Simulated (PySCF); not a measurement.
System: C$_{2}$HClN$_{3}$ (SMILES Clc1cnn[n-]1) (charge −1).

The calculation's input:

```
{"job": {"kind": "uv", "xc": "PBE0", "basis": "def2-SVPD", "nstates": 6, "ntriplets": 2}, "charge": -1, "multiplicity": 1}
Cl     2.291561    -0.703406    -0.029097
C      0.590819    -0.394628    -0.003347
C     -0.051668     0.833107    -0.029273
N     -1.361612     0.558595     0.006679
N     -1.490554    -0.753330     0.051092
N     -0.325283    -1.364757     0.046592
H      0.350069     1.829324    -0.069724
```

Command:

```sh
OMP_NUM_THREADS=1 python probes_run.py task.json out
```

Geometry: GFN2-xTB.

Level of theory: PySCF 2.14.0, PBE0/def2-SVPD, SCF density, gas phase.

Q: Predict the electron density and electron localisation function between the atoms.

A: N–N (1.32 Å): ρ is about 2.7 e/Å³ halfway; the ELF peaks at about 0.90 between the atoms (localised, covalent bonding).
C–N (1.34 Å): ρ is about 2.5 e/Å³ halfway; the ELF peaks at about 0.90 between the atoms; a covalent bond.
C–C (1.39 Å): the density is about 2.1 e/Å³ at the midpoint; the ELF peaks at about 0.95 between the atoms (localised, covalent bonding).
C–Cl (1.73 Å): ρ at the midpoint is about 1.4 e/Å³; the ELF peaks at about 0.90 between the atoms; localised, covalent bonding.

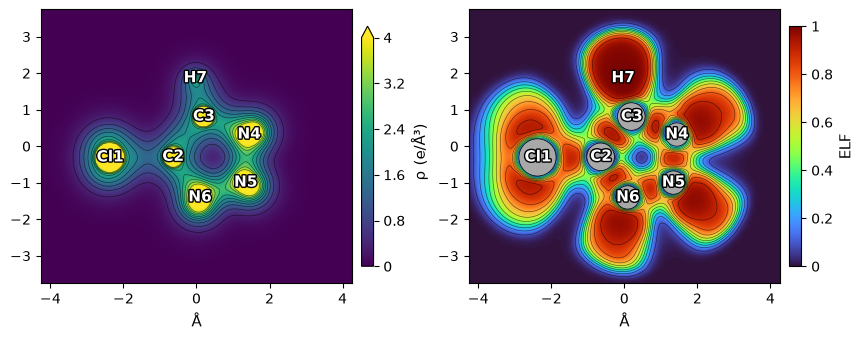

Computed electron density and electron localisation function on the molecular plane, in this order. Grey discs cover the atomic cores in the ELF map. 

Time and hardware: the TDDFT PBE0/def2-SVPD run behind this (7 atoms in its input) took 10 s (wall time) on one thread of Arm Neoverse V1, with a peak memory of 0.57 GiB. The host was shared, so the time is rough.
